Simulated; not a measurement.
Geometry relaxation of La₂O₃ (part 1 of 2)

La₂O₃ (C2/m, 10 atoms in the cell), computed with DFT, PBEsol, plane waves, PAW.

The structure was built on a prototype by a generator. The run did not end well. Figures and captions count atoms from 1; the log counts them from 0 in places.

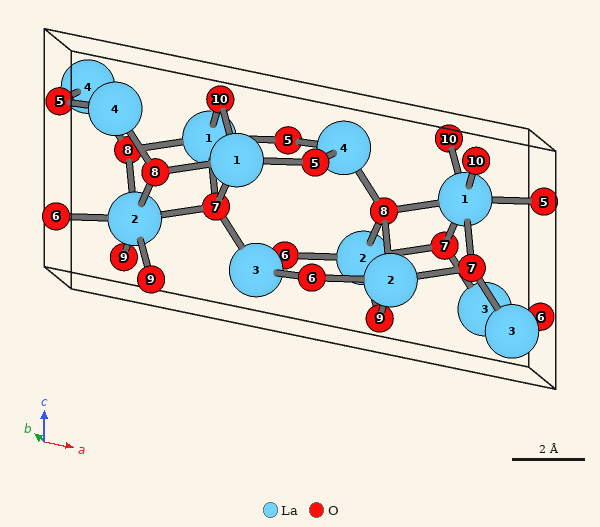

*The input geometry (ball-and-stick view of the cell 2 times as large as that of the calculation, set on its symmetry axes, seen slightly off an axis; atoms are numbered from 1 in the order of the input).*

Near neighbours in the crystal (not all of them lie inside the picture): La has 6 O at 2.25 to 2.40 Å; La has 4 O at 2.13 to 2.16 Å; O has 3 La at 2.13 to 2.25 Å; O has 4 La at 2.16 to 2.40 Å.

### Input file
```yaml
crystal:
  lattice:
    - [7.10144034, -1.7623195, 0.0]
    - [7.10144034, 1.7623195, 0.0]
    - [-1.60080521, 0.0, 6.53486457]
  atoms:
    - { symbol: La, position: [0.3411617, 0.3411617, 0.68526966] }
    - { symbol: La, position: [0.6588383, 0.6588383, 0.31473034] }
    - { symbol: La, position: [0.9095256, 0.9095256, 0.205214] }
    - { symbol: La, position: [0.0904744, 0.0904744, 0.794786] }
    - { symbol: O, position: [0.50353087, 0.50353087, 0.74333591] }
    - { symbol: O, position: [0.49646913, 0.49646913, 0.25666409] }
    - { symbol: O, position: [0.82662894, 0.82662894, 0.43676984] }
    - { symbol: O, position: [0.17337106, 0.17337106, 0.56323016] }
    - { symbol: O, position: [0.16450498, 0.16450498, 0.10915408] }
    - { symbol: O, position: [0.83549502, 0.83549502, 0.89084592] }
kpoints:
  mp_grid: { grid: [6, 6, 4] }
hamiltonian:
  xc: pbesol
scf:
  occupations: { method: fermi_dirac, width: 0.03 }
relax:
  f_tol: 0.01
  cell: {}
  max_steps: 120
output:
  write_density: true
  write_potential: true
  elf: true
  volumetric_format: npy
```

Hardware: 4 threads of Intel Xeon @ 2.70GHz, 189 GiB of memory available, shared host.

Command:
```bash
dft run input.yaml --threads 4 --pin off --max-ram 4608MiB --backend cpu --events-out ev --progress --plain --runs-dir out
```

### What the program printed
```
basis.fft_grid_basis auto: the FFT boxes are laid along the combinations [[1, -1, 0], [0, 1, 0], [0, 0, 1]] of the cell's own vectors, 3.525, 7.317 and 6.728 Å long. The dense box has 24×50×45 points. Along the cell's own vectors, as sized, it would have 50×50×45, 2.08 times as many. Of the 4 symmetry operations that the crystal satisfies within crystal.symmetry.tolerance (time reversal apart; of a slab, those that keep its plane) the dense box along the cell's own vectors carries 4, and the one as laid loses 2 of those. basis.fft_grid_basis: typed keeps the cell's own vectors: state it where this run's energies or levels are differenced outside the engine with another run's, or held beside a run that keeps those vectors. Those combinations have planes normal to reciprocal vector 3, as the cell's own vectors have. Each planar average written beside output.write_density, output.write_potential has a row for each plane of the box: 45. The volumetric files lie along those combinations, not along the cell's own vectors: a cube or XSF file states them, and fields.json those of NumPy files.
Engine: dft, x86_64-unknown-linux-gnu
Pseudopotentials: kind: paw
Pseudopotential: La, paw, valence charge 11, recommended cutoff 420 eV (normal), La.paw
Pseudopotential: O, paw, valence charge 6, recommended cutoff 420 eV (normal), O.paw
Functional definition: PBEsol
  exchange = pbesol_x
  correlation = pbesol_c
Crystal: 10 atoms, lattice volume = 163.568 Å³
Basis set: ecut = 420 eV, 3213 PW (Γ), FFT grids on a1−a2, a2, a3, exchange–correlation on 48×100×90 points (8 copies of the dense FFT grid, shifted against one another)
Bands: 50, of which v1, the nominal top of the filled ones, is band 40 counted from 1 (39 counted from 0)
Symmetry: 4 space group operations
Space group: C2/m (ITA 12), of the structure as read, at distance tolerance 5.5e-5 Å
k-points: 47 of 144
Non-local potential: La, projectors of the file, l = 0: 3, l = 1: 2, l = 2: 2, l = 3: 3
Non-local potential: O, projectors of the file, l = 0: 2, l = 1: 2, l = 2: 1
PAW form: soft (Blöchl's): semilocal exchange-correlation on the pseudo side does not see the compensation charge
PAW frozen core: La, regenerated for the run's functional, and the local potential with it (the file was generated under x = pbe(κ = 0.804, μ = 0.2195149727645171), c = pbe(β = 0.06672455060314922))
PAW frozen core: O, regenerated for the run's functional, and the local potential with it (the file was generated under x = pbe(κ = 0.804, μ = 0.2195149727645171), c = pbe(β = 0.06672455060314922))
PAW one-centre angular grid: La, 590 points (default); XC on 64 Gauss nodes
PAW one-centre angular grid: O, 110 points (default); XC on 64 Gauss nodes
Initial density: superposition of atomic densities (neutral atoms: chi_scale 0, normalization atom), corrected by the library's trained network
Initial wavefunctions: pseudopotential atomic-orbital guess
Functional: x = pbesol(κ = 0.804, μ = 0.12345679012345678), c = pbesol(β = 0.046)
SCF iter   1: F=—  HF=-28025.445568 eV  |F-HF|=—  |Δ(HF+E_count)|=         —  Δρ=1.28e-2  dr2=2.33e-1  ethr=1.77e-3  ⟨swp⟩=7.2  Hψ=11508  notcnv=0  defer=3
preconditioner: auto → Resta (q_TF=auto, 2.422 Å⁻¹)  ε∞=4.7  [insulator: Δε(μ)=2.876 eV  Ē_g=12.885 eV  σ=0.030 eV  W_gap=1.00  n_scr=42 (ndim 8)  ℏωp=24.6 eV  f_vac=0.027  D(μ)=0.00/eV (n_scr^D=0)  ε∞_Penn≈4.7]
SCF iter   2: F=—  HF=-28025.398821 eV  |F-HF|=—  |Δ(HF+E_count)|=   4.67e-2  Δρ=4.16e-3  dr2=2.28e-2  ethr=2.91e-4  ⟨swp⟩=3.1  Hψ=4841  notcnv=0  defer=181
SCF iter   3: F=—  HF=-28025.395498 eV  |F-HF|=—  |Δ(HF+E_count)|=   3.32e-3  Δρ=1.48e-3  dr2=4.08e-3  ethr=2.85e-5  ⟨swp⟩=3.1  Hψ=3950  notcnv=0  defer=181
SCF iter   4: F=—  HF=-28025.396233 eV  |F-HF|=—  |Δ(HF+E_count)|=   7.35e-4  Δρ=3.90e-4  dr2=3.50e-4  ethr=5.10e-6  ⟨swp⟩=2.3  Hψ=4306  notcnv=0  defer=181
SCF iter   5: F=—  HF=-28025.396431 eV  |F-HF|=—  |Δ(HF+E_count)|=   1.98e-4  Δρ=3.58e-4  dr2=1.90e-4  ethr=4.38e-7  ⟨swp⟩=2.0  Hψ=3829  notcnv=0  defer=181
SCF iter   6: F=—  HF=-28025.396410 eV  |F-HF|=—  |Δ(HF+E_count)|=   2.03e-5  Δρ=6.74e-5  dr2=6.71e-6  ethr=2.38e-7  ⟨swp⟩=2.0  Hψ=3177  notcnv=0  defer=181
SCF iter   7: F=—  HF=-28025.396383 eV  |F-HF|=—  |Δ(HF+E_count)|=   2.74e-5  Δρ=1.50e-5  dr2=3.30e-7  ethr=8.39e-9  ⟨swp⟩=2.0  Hψ=3972  notcnv=0  defer=181
SCF iter   8: F=—  HF=-28025.396383 eV  |F-HF|=—  |Δ(HF+E_count)|=   4.33e-7  Δρ=9.20e-6  dr2=1.26e-7  ethr=1.25e-10  ⟨swp⟩=8.7  Hψ=15822  notcnv=0
SCF iter   9: F=-28025.396383 eV  HF=-28025.396383 eV  |F-HF|=1.34e-9  |Δ(HF+E_count)|=   1.10e-8  Δρ=3.27e-6  dr2=1.42e-8  ethr=1.25e-10  ⟨swp⟩=8.5  Hψ=14946  notcnv=0
SCF 1 converged in 9 iterations: F = -28025.396383 eV  dr2 = 1.42e-8
  greatest PAW one-centre occupation: 0.974 electrons in one spin orbital (limit 2), on the La atom at site 1 (counted from 0), in its partial waves of l = 0
relax step   1: F+E_penalty+E_count = -28025.39638341 eV  Δ(F+E_penalty+E_count) = +0.000e0 eV  max|allowed force component| = 1.018e0 eV/Å  Δτ_max = 0.0000 Å  P = +26.702 GPa  Ω = 163.568 Å³  (9 SCF iters, dr2 threshold 1.00e-7 eV, accepted)
Crystal: 10 atoms, lattice volume = 184.299 Å³
Basis set: ecut = 420 eV, 3603 PW (Γ), FFT grids on a1−a2, a2, a3, exchange–correlation on 48×100×90 points (8 copies of the dense FFT grid, shifted against one another)
Initial density: handed on by an earlier stage of this run
Initial wavefunctions: those handed on with the density
iter 1 solved again at ethr=3.38e-4 eV; its pass at ethr=3.10e-3 eV (dr2=2.71e-1 eV) is discarded
SCF iter   1: F=—  HF=-28027.454935 eV  |F-HF|=—  |Δ(HF+E_count)|=         —  Δρ=1.28e-2  dr2=2.67e-1  ethr=3.38e-4  ⟨swp⟩=2.6  Hψ=15972  notcnv=0  defer=3
preconditioner: auto → Resta (q_TF=auto, 2.374 Å⁻¹)  ε∞=4.4  [insulator: Δε(μ)=2.957 eV  Ē_g=12.550 eV  σ=0.030 eV  W_gap=1.00  n_scr=42 (ndim 8)  ℏωp=23.2 eV  f_vac=0.075  D(μ)=0.00/eV (n_scr^D=0)  ε∞_Penn≈4.4]
SCF iter   2: F=—  HF=-28027.407253 eV  |F-HF|=—  |Δ(HF+E_count)|=   4.77e-2  Δρ=5.14e-3  dr2=6.92e-2  ethr=3.33e-4  ⟨swp⟩=4.6  Hψ=4368  notcnv=0  defer=4
SCF iter   3: F=—  HF=-28027.403765 eV  |F-HF|=—  |Δ(HF+E_count)|=   3.49e-3  Δρ=3.32e-3  dr2=2.63e-2  ethr=8.65e-5  ⟨swp⟩=6.2  Hψ=4803  notcnv=0  defer=5
SCF iter   4: F=—  HF=-28027.407275 eV  |F-HF|=—  |Δ(HF+E_count)|=   3.51e-3  Δρ=7.78e-4  dr2=1.48e-3  ethr=3.29e-5  ⟨swp⟩=3.6  Hψ=4750  notcnv=0  defer=19
SCF iter   5: F=—  HF=-28027.408528 eV  |F-HF|=—  |Δ(HF+E_count)|=   1.25e-3  Δρ=3.08e-4  dr2=1.71e-4  ethr=1.86e-6  ⟨swp⟩=2.8  Hψ=4035  notcnv=0  defer=33
SCF iter   6: F=—  HF=-28027.408557 eV  |F-HF|=—  |Δ(HF+E_count)|=   2.82e-5  Δρ=3.27e-4  dr2=1.78e-4  ethr=2.14e-7  ⟨swp⟩=2.0  Hψ=3962  notcnv=0  defer=33
SCF iter   7: F=—  HF=-28027.408534 eV  |F-HF|=—  |Δ(HF+E_count)|=   2.30e-5  Δρ=2.62e-5  dr2=1.62e-6  ethr=2.14e-7  ⟨swp⟩=2.0  Hψ=3190  notcnv=0  defer=33
SCF iter   8: F=-28027.408535 eV  HF=-28027.408535 eV  |F-HF|=1.29e-7  |Δ(HF+E_count)|=   1.14e-6  Δρ=1.43e-5  dr2=4.13e-7  ethr=1.25e-9  ⟨swp⟩=9.6  Hψ=19884  notcnv=0
SCF 2 converged in 8 iterations: F = -28027.408535 eV  dr2 = 4.13e-7
  Residual-converged pass: ⟨swp⟩=1.1  Hψ=2543  notcnv=0  max |occ|·‖R‖ = 7.0e-9 eV (tolerance 1.0e-8 eV)  dr2=4.13e-7  dr2_onsite=2.66e-8  max |Δocc| = 0.0e0
relax step   2: F+E_penalty+E_count = -28027.40853456 eV  Δ(F+E_penalty+E_count) = -2.012e0 eV  max|allowed force component| = 3.767e-1 eV/Å  Δτ_max = 0.0443 Å  P = +4.833 GPa  Ω = 184.299 Å³  energy of the carried Pulay correction = -5.343e-2 eV  (8 SCF iters, dr2 threshold 1.00e-6 eV, accepted)
[... from here on the SCF iterations and repeated set-up lines of each step are left out, up to the last step ...]
SCF 3 converged in 8 iterations: F = -28027.511068 eV  dr2 = 2.40e-7
relax step   3: F+E_penalty+E_count = -28027.51106812 eV  Δ(F+E_penalty+E_count) = -1.025e-1 eV  max|allowed force component| = 2.577e-1 eV/Å  Δτ_max = 0.0934 Å  P = +0.668 GPa  Ω = 189.819 Å³  energy of the carried Pulay correction = -6.660e-2 eV  (8 SCF iters, dr2 threshold 1.00e-6 eV, accepted)
SCF 4 converged in 8 iterations: F = -28027.549246 eV  dr2 = 1.54e-7
relax step   4: F+E_penalty+E_count = -28027.54924603 eV  Δ(F+E_penalty+E_count) = -3.818e-2 eV  max|allowed force component| = 1.468e-1 eV/Å  Δτ_max = 0.0560 Å  P = -0.388 GPa  Ω = 191.521 Å³  energy of the carried Pulay correction = -7.058e-2 eV  (8 SCF iters, dr2 threshold 1.00e-6 eV, accepted)
SCF 5 converged in 8 iterations: F = -28027.598826 eV  dr2 = 5.53e-7
relax step   5: F+E_penalty+E_count = -28027.59882572 eV  Δ(F+E_penalty+E_count) = -4.958e-2 eV  max|allowed force component| = 1.862e-1 eV/Å  Δτ_max = 0.0867 Å  P = -0.220 GPa  Ω = 189.878 Å³  energy of the carried Pulay correction = -6.674e-2 eV  (8 SCF iters, dr2 threshold 1.00e-6 eV, accepted)
SCF 6 converged in 7 iterations: F = -28027.626377 eV  dr2 = 6.88e-7
relax step   6: F+E_penalty+E_count = -28027.62637672 eV  Δ(F+E_penalty+E_count) = -2.755e-2 eV  max|allowed force component| = 1.397e-1 eV/Å  Δτ_max = 0.0396 Å  P = -0.266 GPa  Ω = 189.273 Å³  energy of the carried Pulay correction = -6.531e-2 eV  (7 SCF iters, dr2 threshold 1.00e-6 eV, accepted)
SCF 7 converged in 9 iterations: F = -28027.774783 eV  dr2 = 4.10e-7
relax step   7: F+E_penalty+E_count = -28027.77478276 eV  Δ(F+E_penalty+E_count) = -1.484e-1 eV  max|allowed force component| = 4.616e-1 eV/Å  Δτ_max = 0.1929 Å  P = -0.972 GPa  Ω = 186.561 Å³  energy of the carried Pulay correction = -5.887e-2 eV  (9 SCF iters, dr2 threshold 1.00e-6 eV, accepted)
SCF 8 converged in 8 iterations: F = -28027.950019 eV  dr2 = 9.02e-7
relax step   8: F+E_penalty+E_count = -28027.95001923 eV  Δ(F+E_penalty+E_count) = -1.752e-1 eV  max|allowed force component| = 7.981e-1 eV/Å  Δτ_max = 0.1951 Å  P = -1.163 GPa  Ω = 183.461 Å³  energy of the carried Pulay correction = -5.139e-2 eV  (8 SCF iters, dr2 threshold 1.00e-6 eV, accepted)
SCF 9 converged in 9 iterations: F = -28028.084866 eV  dr2 = 1.65e-7
relax step   9: F+E_penalty+E_count = -28028.08486623 eV  Δ(F+E_penalty+E_count) = -1.348e-1 eV  max|allowed force component| = 9.441e-1 eV/Å  Δτ_max = 0.1947 Å  P = +0.422 GPa  Ω = 179.400 Å³  energy of the carried Pulay correction = -4.138e-2 eV  (9 SCF iters, dr2 threshold 1.00e-6 eV, accepted)
SCF 10 converged in 8 iterations: F = -28028.349978 eV  dr2 = 8.21e-7
relax step  10: F+E_penalty+E_count = -28028.34997847 eV  Δ(F+E_penalty+E_count) = -2.651e-1 eV  max|allowed force component| = 3.940e-1 eV/Å  Δτ_max = 0.2000 Å  P = -0.327 GPa  Ω = 175.874 Å³  energy of the carried Pulay correction = -3.250e-2 eV  (8 SCF iters, dr2 threshold 1.00e-6 eV, accepted)
SCF 11 converged in 8 iterations: F = -28028.610736 eV  dr2 = 6.44e-7
relax step  11: F+E_penalty+E_count = -28028.61073615 eV  Δ(F+E_penalty+E_count) = -2.608e-1 eV  max|allowed force component| = 2.782e-1 eV/Å  Δτ_max = 0.2000 Å  P = -0.544 GPa  Ω = 170.987 Å³  energy of the carried Pulay correction = -1.988e-2 eV  (8 SCF iters, dr2 threshold 1.00e-6 eV, accepted)
SCF 12 converged in 8 iterations: F = -28028.712352 eV  dr2 = 1.37e-7
relax step  12: F+E_penalty+E_count = -28028.71235208 eV  Δ(F+E_penalty+E_count) = -1.016e-1 eV  max|allowed force component| = 5.328e-1 eV/Å  Δτ_max = 0.0828 Å  P = +0.357 GPa  Ω = 167.874 Å³  energy of the carried Pulay correction = -1.164e-2 eV  (8 SCF iters, dr2 threshold 1.00e-6 eV, accepted)
SCF 13 converged in 9 iterations: F = -28028.706009 eV  dr2 = 3.80e-7
relax step  13: F+E_penalty+E_count = -28028.70600875 eV  Δ(F+E_penalty+E_count) = +6.343e-3 eV  max|allowed force component| = 1.019e0 eV/Å  Δτ_max = 0.1959 Å  P = +2.811 GPa  Ω = 162.424 Å³  energy of the carried Pulay correction = +3.145e-3 eV  (9 SCF iters, dr2 threshold 1.00e-6 eV, rejected (line search))
SCF 14 converged in 13 iterations: F = -28028.862425 eV  dr2 = 3.06e-11
relax step  14: F+E_penalty+E_count = -28028.86242509 eV  Δ(F+E_penalty+E_count) = -1.501e-1 eV  max|allowed force component| = 3.068e-1 eV/Å  Δτ_max = 0.0979 Å  P = -0.459 GPa  Ω = 166.237 Å³  energy of the carried Pulay correction = -7.255e-3 eV  (13 SCF iters, accepted)
SCF 15 converged in 8 iterations: F = -28028.944693 eV  dr2 = 2.68e-7
relax step  15: F+E_penalty+E_count = -28028.94469271 eV  Δ(F+E_penalty+E_count) = -8.227e-2 eV  max|allowed force component| = 2.199e-1 eV/Å  Δτ_max = 0.0976 Å  P = +0.403 GPa  Ω = 163.326 Å³  energy of the carried Pulay correction = +6.617e-4 eV  (8 SCF iters, dr2 threshold 1.00e-6 eV, accepted)
SCF 16 converged in 7 iterations: F = -28029.008960 eV  dr2 = 8.80e-7
relax step  16: F+E_penalty+E_count = -28029.00896043 eV  Δ(F+E_penalty+E_count) = -6.427e-2 eV  max|allowed force component| = 1.639e-1 eV/Å  Δτ_max = 0.1500 Å  P = +0.310 GPa  Ω = 161.798 Å³  energy of the carried Pulay correction = +4.874e-3 eV  (7 SCF iters, dr2 threshold 1.00e-6 eV, accepted)
SCF 17 converged in 8 iterations: F = -28029.093363 eV  dr2 = 1.27e-7
relax step  17: F+E_penalty+E_count = -28029.09336299 eV  Δ(F+E_penalty+E_count) = -8.440e-2 eV  max|allowed force component| = 1.557e-1 eV/Å  Δτ_max = 0.1950 Å  P = -0.145 GPa  Ω = 160.705 Å³  energy of the carried Pulay correction = +7.913e-3 eV  (8 SCF iters, dr2 threshold 1.00e-6 eV, accepted)
SCF 18 converged in 7 iterations: F = -28029.157528 eV  dr2 = 5.07e-7
relax step  18: F+E_penalty+E_count = -28029.15752795 eV  Δ(F+E_penalty+E_count) = -6.416e-2 eV  max|allowed force component| = 2.891e-1 eV/Å  Δτ_max = 0.1951 Å  P = +0.223 GPa  Ω = 159.473 Å³  energy of the carried Pulay correction = +1.136e-2 eV  (7 SCF iters, dr2 threshold 1.00e-6 eV, accepted)
SCF 19 converged in 8 iterations: F = -28029.263616 eV  dr2 = 5.98e-7
relax step  19: F+E_penalty+E_count = -28029.26361567 eV  Δ(F+E_penalty+E_count) = -1.061e-1 eV  max|allowed force component| = 2.206e-1 eV/Å  Δτ_max = 0.2000 Å  P = +0.630 GPa  Ω = 159.343 Å³  energy of the carried Pulay correction = +1.173e-2 eV  (8 SCF iters, dr2 threshold 1.00e-6 eV, accepted)
SCF 20 converged in 8 iterations: F = -28029.303159 eV  dr2 = 2.00e-7
relax step  20: F+E_penalty+E_count = -28029.30315886 eV  Δ(F+E_penalty+E_count) = -3.954e-2 eV  max|allowed force component| = 3.204e-2 eV/Å  Δτ_max = 0.1742 Å  P = -0.204 GPa  Ω = 159.417 Å³  energy of the carried Pulay correction = +1.152e-2 eV  (8 SCF iters, dr2 threshold 1.00e-6 eV, accepted)
SCF 21 converged in 7 iterations: F = -28029.307727 eV  dr2 = 5.80e-8
relax step  21: F+E_penalty+E_count = -28029.30772743 eV  Δ(F+E_penalty+E_count) = -4.569e-3 eV  max|allowed force component| = 6.558e-3 eV/Å  Δτ_max = 0.0498 Å  P = +0.076 GPa  Ω = 158.869 Å³  energy of the carried Pulay correction = +1.306e-2 eV  (7 SCF iters, dr2 threshold 4.27e-7 eV, accepted)
SCF 22 converged in 6 iterations: F = -28029.307637 eV  dr2 = 3.40e-8
relax step  22: F+E_penalty+E_count = -28029.30763692 eV  Δ(F+E_penalty+E_count) = +9.051e-5 eV  max|allowed force component| = 2.432e-3 eV/Å  Δτ_max = 0.0100 Å  P = -0.010 GPa  Ω = 158.947 Å³  energy of the carried Pulay correction = +1.284e-2 eV  (6 SCF iters, dr2 threshold 3.80e-8 eV, accepted)
SCF 23 converged in 8 iterations: F = -28029.434726 eV  dr2 = 3.40e-11
relax step  23: F+E_penalty+E_count = -28029.43472570 eV  Δ(F+E_penalty+E_count) = -1.271e-1 eV  max|allowed force component| = 4.364e-3 eV/Å  Δτ_max = 0.0000 Å  P = +1.018 GPa  Ω = 158.947 Å³  stress off target by 1.70e0 GPa  SCF on the basis re-selected at this cell (its energy is not comparable with the rows above)  (8 SCF iters)
SCF 24 converged in 6 iterations: F = -28029.447768 eV  dr2 = 6.05e-7
relax step  24: F+E_penalty+E_count = -28029.44776817 eV  Δ(F+E_penalty+E_count) = -1.304e-2 eV  max|allowed force component| = 6.395e-3 eV/Å  Δτ_max = 0.0208 Å  P = +0.135 GPa  Ω = 159.517 Å³  energy of the carried Pulay correction = -1.640e-3 eV  (6 SCF iters, dr2 threshold 1.00e-6 eV, accepted)
SCF 25 converged in 5 iterations: F = -28029.447858 eV  dr2 = 1.55e-7
relax step  25: F+E_penalty+E_count = -28029.44785767 eV  Δ(F+E_penalty+E_count) = -8.950e-5 eV  max|allowed force component| = 1.423e-3 eV/Å  Δτ_max = 0.0047 Å  P = -0.001 GPa  Ω = 159.616 Å³  energy of the carried Pulay correction = -1.924e-3 eV  (5 SCF iters, dr2 threshold 2.05e-7 eV, accepted)
Basis set: ecut = 420 eV, 3081 PW (Γ), FFT grids on a1−a2, a2, a3, exchange–correlation on 54×100×96 points (8 copies of the dense FFT grid, shifted against one another)
iter 1 solved again at ethr=1.45e-8 eV; its pass at ethr=3.10e-3 eV (dr2=1.16e-5 eV) is discarded
SCF iter   1: F=—  HF=-28029.451011 eV  |F-HF|=—  |Δ(HF+E_count)|=         —  Δρ=1.35e-4  dr2=3.25e-6  ethr=1.45e-8  ⟨swp⟩=4.9  Hψ=18460  notcnv=0
SCF iter   2: F=—  HF=-28029.451045 eV  |F-HF|=—  |Δ(HF+E_count)|=   3.45e-5  Δρ=6.80e-5  dr2=9.13e-7  ethr=4.06e-9  ⟨swp⟩=2.0  Hψ=3768  notcnv=0
SCF iter   3: F=—  HF=-28029.451057 eV  |F-HF|=—  |Δ(HF+E_count)|=   1.10e-5  Δρ=2.59e-5  dr2=2.17e-7  ethr=1.14e-9  ⟨swp⟩=2.0  Hψ=3864  notcnv=0
SCF iter   4: F=—  HF=-28029.451058 eV  |F-HF|=—  |Δ(HF+E_count)|=   1.45e-6  Δρ=2.22e-6  dr2=4.97e-9  ethr=2.71e-10  ⟨swp⟩=2.0  Hψ=3883  notcnv=0
SCF iter   5: F=—  HF=-28029.451058 eV  |F-HF|=—  |Δ(HF+E_count)|=   1.24e-9  Δρ=1.16e-6  dr2=1.54e-9  ethr=6.22e-12  ⟨swp⟩=2.0  Hψ=4019  notcnv=0
SCF iter   6: F=—  HF=-28029.451058 eV  |F-HF|=—  |Δ(HF+E_count)|=  4.07e-10  Δρ=3.50e-7  dr2=1.65e-10  ethr=1.92e-12  ⟨swp⟩=2.3  Hψ=3335  notcnv=0
SCF iter   7: F=-28029.451058 eV  HF=-28029.451058 eV  |F-HF|=1.09e-11  |Δ(HF+E_count)|=  6.18e-11  Δρ=5.90e-8  dr2=5.82e-12  ethr=1.00e-12  ⟨swp⟩=10.8  Hψ=12273  notcnv=0
SCF 26 converged in 7 iterations: F = -28029.451058 eV  dr2 = 5.82e-12
relax step  26: F+E_penalty+E_count = -28029.45105796 eV  Δ(F+E_penalty+E_count) = -3.200e-3 eV  max|allowed force component| = 1.701e-3 eV/Å  Δτ_max = 0.0000 Å  P = +0.032 GPa  Ω = 159.616 Å³  stress off target by 1.24e-1 GPa  SCF on the basis re-selected at this cell (its energy is not comparable with the rows above)  (7 SCF iters)
basis re-selected at this cell: Δ(F+E_penalty+E_count) = -3.200e-3 eV, ΔP = +0.033 GPa vs the last step (what re-selecting the basis moved, of the pressure what is left beyond the Pulay correction that the steps carried, after the strain that the cell walked since its last selection, with what the two solves' SCF thresholds leave and, on support functions, any second-order correction that the steps lacked; it is no measure of the basis error at this ecutwfc). The dense FFT grid was sized anew with the basis: this SCF ran on 27×50×48 points, the steps before it on 27×48×48, so part of this shift can come from that change (see relax.cell in the input reference). This SCF's stress stands 1.24e-1 GPa from its target on what of the cell is left free (relax.cell.stress_tol is 5.00e-2 GPa) and its largest allowed force component is 1.70e-3 eV/Å (relax.f_tol is 1.00e-2 eV/Å): not within both, so this SCF does not close the relaxation
Crystal: 10 atoms, lattice volume = 159.623 Å³
Basis set: ecut = 420 eV, 3077 PW (Γ), FFT grids on a1−a2, a2, a3, exchange–correlation on 54×100×96 points (8 copies of the dense FFT grid, shifted against one another)
iter 1 solved again at ethr=1.93e-7 eV; its pass at ethr=3.10e-3 eV (dr2=1.54e-4 eV) is discarded
SCF iter   1: F=—  HF=-28029.451263 eV  |F-HF|=—  |Δ(HF+E_count)|=         —  Δρ=3.45e-4  dr2=1.56e-4  ethr=1.93e-7  ⟨swp⟩=3.1  Hψ=13085  notcnv=0
```

Time and hardware: the PBEsol relaxation behind this (10 atoms in its input) was stopped at its time limit after 5.7 min of wall time on 4 threads of Intel Xeon at 2.7 GHz. The machine was shared, so the time is rough. The program was a development build.
